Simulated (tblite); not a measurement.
Geometry relaxation of CN (charge +1)

- system: CN, charge +1, multiplicity 3
- method: GFN2-xTB geometry optimisation, gas phase (tblite 0.8.0)

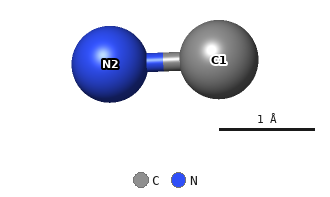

Fig. 1: The input geometry (ball-and-stick view, seen at a tilt; atoms are numbered from 1 in the order of the input). Bond lengths as drawn: C–N 1.15 Å.

Input
```
{"job": {"kind": "relax", "xc": "GFN2-xTB", "basis": "xTB"}, "charge": 1, "multiplicity": 3}
C      0.975600    -0.021600    -0.000600
N      2.125000    -0.003000    -0.015200
```

The first line tells a small driver script what to run in tblite; the rest is the geometry in Å.

Launch command:
```bash
OMP_NUM_THREADS=1 python <driver script> task.json out
```

What the program printed
```
step      E/eV     max force
  0    -112.60093    1.608
  1    -112.57079    2.599
  2    -112.61263    0.228
  3    -112.61289    0.039
  4    -112.61290    0.000
```

Trajectory as extended XYZ (Å, eV, eV/Å), 5 frames, from step=0 to step=4
```
2
Properties=species:S:1:pos:R:3:forces:R:3 step=0 energy=-112.60093
C     0.9756   -0.0216   -0.0006   -1.6080  -0.0260   0.0200
N     2.1250   -0.0030   -0.0152    1.6080   0.0260  -0.0200
2
Properties=species:S:1:pos:R:3:forces:R:3 step=1 energy=-112.57079
C     0.9526   -0.0220   -0.0003    2.5980   0.0420  -0.0330
N     2.1479   -0.0026   -0.0155   -2.5980  -0.0420   0.0330
2
Properties=species:S:1:pos:R:3:forces:R:3 step=2 energy=-112.61263
C     0.9668   -0.0217   -0.0005    0.2280   0.0040  -0.0030
N     2.1337   -0.0029   -0.0153   -0.2280  -0.0040   0.0030
2
Properties=species:S:1:pos:R:3:forces:R:3 step=3 energy=-112.61289
C     0.9682   -0.0217   -0.0005   -0.0390  -0.0010   0.0000
N     2.1324   -0.0029   -0.0153    0.0390   0.0010   0.0000
2
Properties=species:S:1:pos:R:3:forces:R:3 step=4 energy=-112.61290
C     0.9680   -0.0217   -0.0005    0.0000   0.0000   0.0000
N     2.1326   -0.0029   -0.0153    0.0000   0.0000   0.0000
```

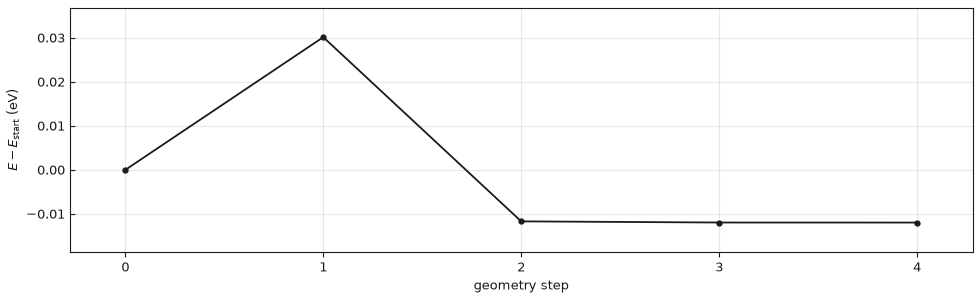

Fig. 2: Progress of the relaxation, step by step (steps are counted from 0). Over 4 geometry steps the energy falls by 0.012 eV. Largest force component: 1.6 eV/Å at the start, under 0.0001 eV/Å at the end. The largest moves after the best rigid fit, 0.008 Å, are those of C1 and N2. Largest moves by element: N 0.008 Å, C 0.008 Å. Among the contacts that change: C1–N2 1.150 → 1.165 Å. (Atoms are counted from 1 in the order of the input.)

Results in brief

| quantity | value |
| --- | --- |
| outcome | converged |
| total energy | −112.6129 eV |
| hardware | 1 CPU thread, shared host |
| peak memory | 0.39 GiB |

Run time: the GFN2-xTB geometry optimisation behind this (2 atoms in its input) needed 0.01 s (wall time) on one thread of Intel Xeon at 2.8 GHz. The machine was shared, so the time is rough.
